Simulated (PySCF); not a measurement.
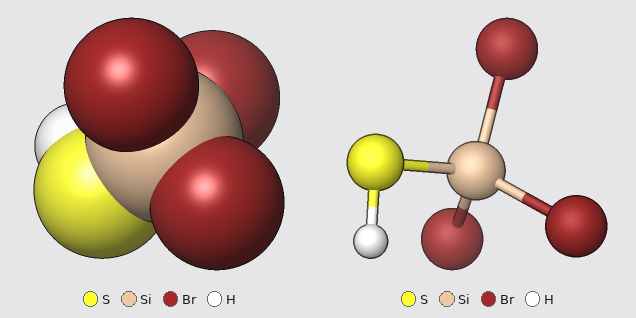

Figure drawn from computed geometries.

Both panels show the same species.

**Give the formula.**

Br3HSSi, 6 atoms: 3 bromine, 1 hydrogen, 1 sulfur and 1 silicon.

**Give the symmetry (Schoenflies symbol).**

Cs.

**Give a SMILES string for it.**

S[Si](Br)(Br)Br

**Count the bonded pairs by element.**

3 Br–Si, 1 S–Si, 1 S–H.

**How many atoms are distinct by symmetry?**

5: 1 S, 1 Si, 2 Br, 1 Br, 1 H.

Timing: the PBE0-D3(BJ)/def2-SVP geometry optimisation behind this (6 atoms in its input) took 2.8 min (wall time) on one thread (processor not recorded).
